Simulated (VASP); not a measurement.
# Density of states across a BP(110) slab

A slab of BP with (110) faces, 18 atoms in 9 layers, relaxed. A PBE calculation by VASP (a plane-wave cutoff of 360 eV and 7 × 5 × 1 k-points). The map gives the density of states of the atoms at each height, an atom.

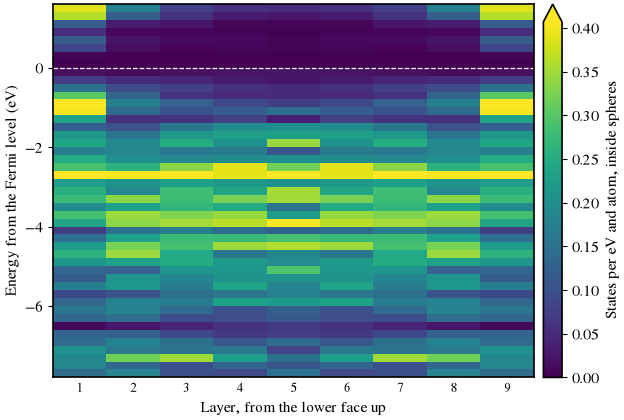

The slab's gap is 0.37 eV, that of the bulk crystal 1.26 eV in the same calculation: the faces bring states into the gap. PBE gaps are as a rule too small.

Measured cost: 2.5 min on 4 MPI ranks of Intel Xeon Platinum 8488C (Sapphire Rapids), shared host (VASP, SCF and bands, PBE, BP, 18 atoms, k-mesh 7×5×1, cutoff 360 eV).
